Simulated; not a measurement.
# Calculations on SnH₅Cl

Part 1: Relaxation

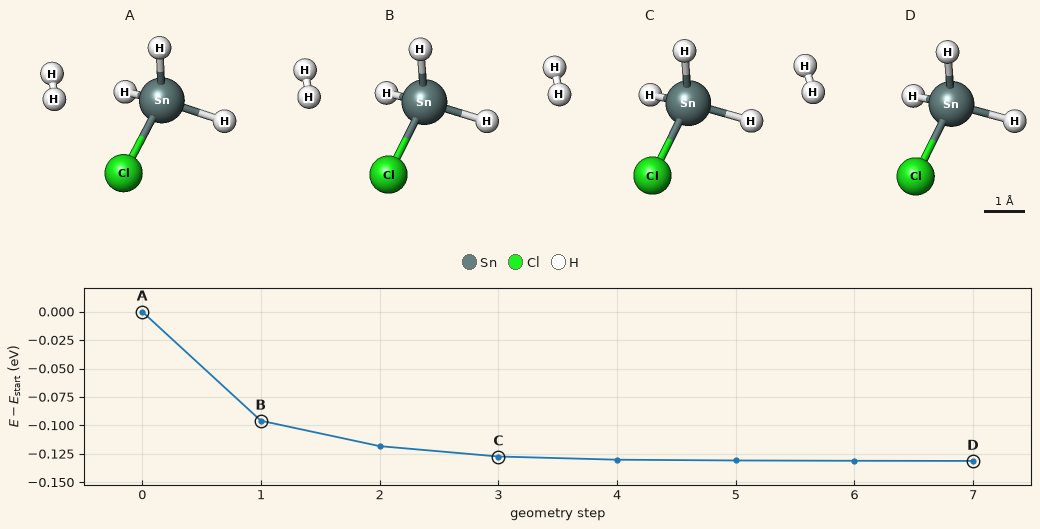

Frames of a relaxation of SnH5Cl, marked on the history of the run. The picture is a ball-and-stick view, seen at a tilt.

The run was meant to prepare an end point of a later path (reaction) calculation, from a guessed geometry; whether the relaxed structure still is that end point isn't judged here.

Theory: RKS PBE0/def2-mTZVP. Set-up: no spin polarisation; force threshold 0.03 eV/Å; at most 50 steps.

Describe the path.

An H atom moves most after the best rigid fit: 0.72 Å. By element the largest moves are H 0.72 Å, Cl 0.32 Å, Sn 0.26 Å. Some distances before and after: Cl–Sn 2.394 → 2.352 Å, H–H 0.711 → 0.746 Å. Among the angles between lasting bonds that change: Cl–Sn–H 103.4° → 105.6°. The energy falls by 0.131 eV in 7 geometry steps. The largest force component goes from 1.2 to 0.022 eV/Å. Cost: 26 s on 1 thread of Arm Neoverse V1 (shared host), peak memory 0.14 GiB. From step 0 to 1: an H atom moves most (0.20 Å), energy −0.096 eV. From step 1 to 3: an H atom moves most (0.28 Å), energy −0.031 eV. From step 3 to 7: an H atom moves most (0.25 Å), energy −0.004 eV.

```json
{"step": "0", "E − E(0), eV": "0.0000", "largest force component, eV/Å": "1.1623"}
{"step": "1", "E − E(0), eV": "-0.0959", "largest force component, eV/Å": "0.1373"}
{"step": "2", "E − E(0), eV": "-0.1182", "largest force component, eV/Å": "0.0783"}
{"step": "3", "E − E(0), eV": "-0.1274", "largest force component, eV/Å": "0.0248"}
{"step": "4", "E − E(0), eV": "-0.1302", "largest force component, eV/Å": "0.0333"}
{"step": "5", "E − E(0), eV": "-0.1309", "largest force component, eV/Å": "0.0296"}
{"step": "6", "E − E(0), eV": "-0.1311", "largest force component, eV/Å": "0.0239"}
{"step": "7", "E − E(0), eV": "-0.1313", "largest force component, eV/Å": "0.0224"}
```

Limits of the set-up: the start holds two separate molecules, 2.6 Å apart at their closest, whose relative position is a soft coordinate and is computed without a dispersion correction.

Part 2: Relaxation

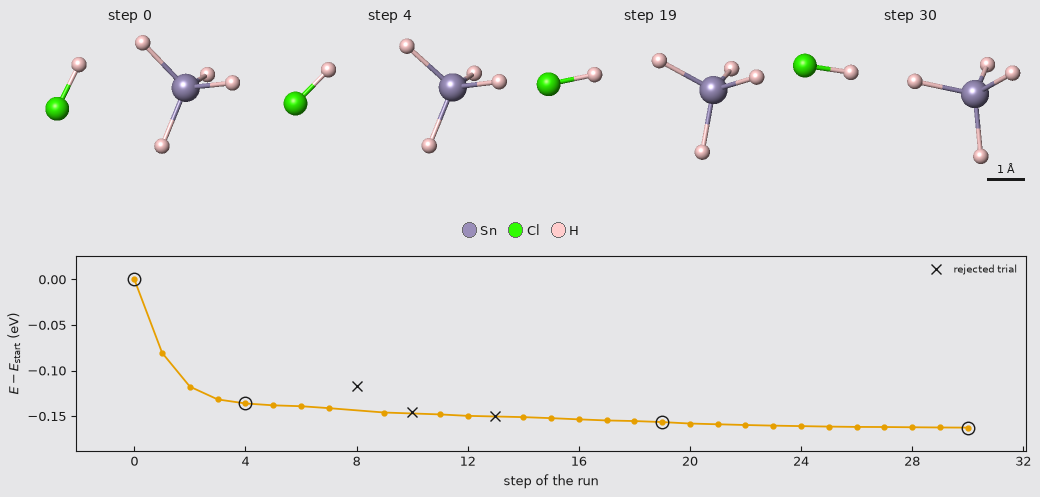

Frames of a relaxation of SnH₅Cl, marked on the history of the run. Style: ball-and-stick. Shown at a tilt.

The run was meant to prepare an end point of a later path (reaction) calculation, from a guessed geometry; whether the relaxed structure still is that end point isn't judged here.

The calculation used RKS PBE0/def2-mTZVP.

Input
```yaml
crystal:
  periodic: [false, false, false]
  atoms:
    - { symbol: Sn, position_ang: [-0.451779, 0.0, -0.456784] }
    - { symbol: Cl, position_ang: [0.012076, 0.0, 3.134908] }
    - { symbol: H, position_ang: [1.110453, 0.0, 0.220494] }
    - { symbol: H, position_ang: [-0.671496, 1.400901, -1.415555] }
    - { symbol: H, position_ang: [-0.671496, -1.400901, -1.415555] }
    - { symbol: H, position_ang: [-1.711757, 0.0, 0.733991] }
    - { symbol: H, position_ang: [-1.171802, 0.0, 2.516301] }
basis:
  gaussian: { orbitals: def2-mTZVP }
hamiltonian:
  xc: pbe0
relax:
  f_tol: 0.03
  max_steps: 50
output:
  orbitals: {}
```

Launched with:
```bash
dft run input.yaml --threads 1 --pin off --max-ram 2048MiB --backend cpu --events-out ev --progress --plain --runs-dir out
```

**Describe the path.**

The energy falls by 0.163 eV in 27 accepted moves (30 points after the start). Largest force component: 0.97 eV/Å at the start, 0.0011 eV/Å at the end. The line search rejected the trial steps at points 8, 10, 13 of the run, counted from 0. The forces were under the threshold at step 9 (counted from 0), but the run went on from there. Cl2 moves most after the best rigid fit: 1.49 Å. By element the largest moves are Cl 1.49 Å, H 1.13 Å, Sn 0.31 Å. Near-neighbour distances that change, for instance: Cl2–H7 1.336 → 1.301 Å, Sn1–H6 1.734 → 1.718 Å, Sn1–H4 1.712 → 1.705 Å. Bond angles that change, for instance: H3–Sn1–H6 113.2° → 108.3°. From step 0 to 4: Cl2 moves most (0.63 Å), energy −0.136 eV. From step 4 to 19: Cl2 moves most (0.53 Å), energy −0.020 eV. From step 19 to 30: H6 moves most (0.58 Å), energy −0.006 eV.

```
step  E − E(0), eV  largest force component, eV/Å      note
   0        0.0000                         0.9662          
   1       -0.0805                         0.7394          
   2       -0.1176                         0.5337          
   3       -0.1316                         0.1150          
   4       -0.1360                         0.2123          
   5       -0.1381                         0.1043          
   6       -0.1390                         0.2300          
   7       -0.1411                         0.2131          
   8       -0.1167                         1.1823  rejected
   9       -0.1459                         0.0261          
  10       -0.1453                         0.4450  rejected
  11       -0.1480                         0.0822          
  12       -0.1496                         0.1300          
  13       -0.1493                         0.2085  rejected
  14       -0.1510                         0.0369          
  15       -0.1521                         0.0139          
  16       -0.1534                         0.0494          
  17       -0.1546                         0.1353          
  18       -0.1553                         0.1969          
  19       -0.1564                         0.1535          
  21       -0.1588                         0.0895          
  22       -0.1596                         0.0842          
  23       -0.1603                         0.0417          
  24       -0.1609                         0.0097          
  25       -0.1614                         0.0885          
  26       -0.1617                         0.1162          
  27       -0.1618                         0.1119          
  28       -0.1621                         0.1095          
  29       -0.1623                         0.0628          
  30       -0.1625                         0.0011
```

Part 3: Path

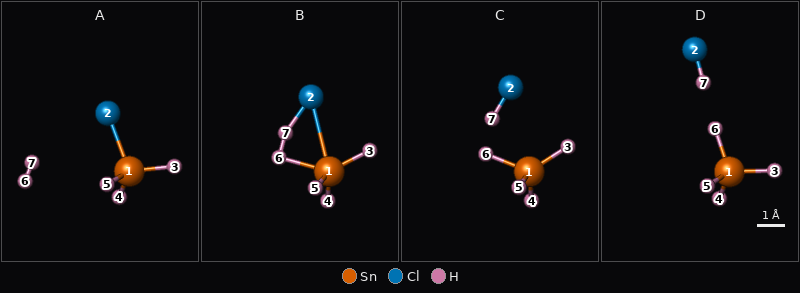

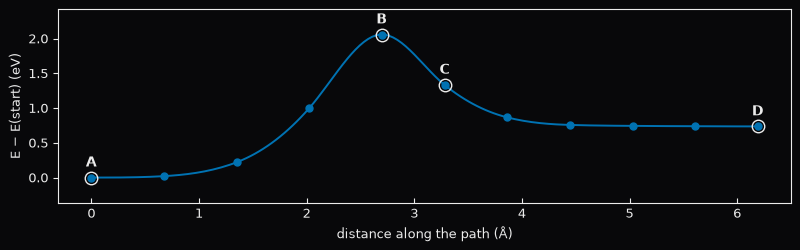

A search for the minimum-energy path of SnH₅Cl, made up at the start of SnH₃Cl and H2 by the nudged elastic band. Images are numbered from 0 (start) to 10 (end). Frames A to D are images 0, 4, 5, 10. The picture is a ball-and-stick view, seen at a tilt.

Method: RKS PBE0/def2-mTZVP. Settings: 9 movable images; climbing image; force threshold 0.05 eV/Å; iteration limit 60; starting path through a guess of the saddle point.

Read off the barrier and say what moves.

Forward barrier 2.06 eV, backward barrier 1.32 eV, with image 4 at the top; the reaction energy is +0.74 eV. Breaking: H6–H7 (0.75 → 0.95 at the top → 1.81 Å), Sn1–Cl2 (2.35 → 2.91 at the top → 4.82 Å). Forming: Cl2–H7 (3.36 → 1.64 at the top → 1.30 Å), Sn1–H6 (3.93 → 1.97 at the top → 1.72 Å). The band converged in 16 iterations. The largest component of the band force went from 4.4 to 0.0086 eV/Å. The climbing image converged on the top of the path. Its vibrational analysis gives 2 imaginary modes over 30i cm⁻¹, so it isn't confirmed as a transition state.

Limits of the set-up: the start holds two separate molecules, 3.4 Å apart at their closest, whose relative position is a soft coordinate and is computed without a dispersion correction.

The run took 7.1 min on 1 thread of Arm Neoverse V1, with other jobs on the host, peak memory 0.15 GiB.
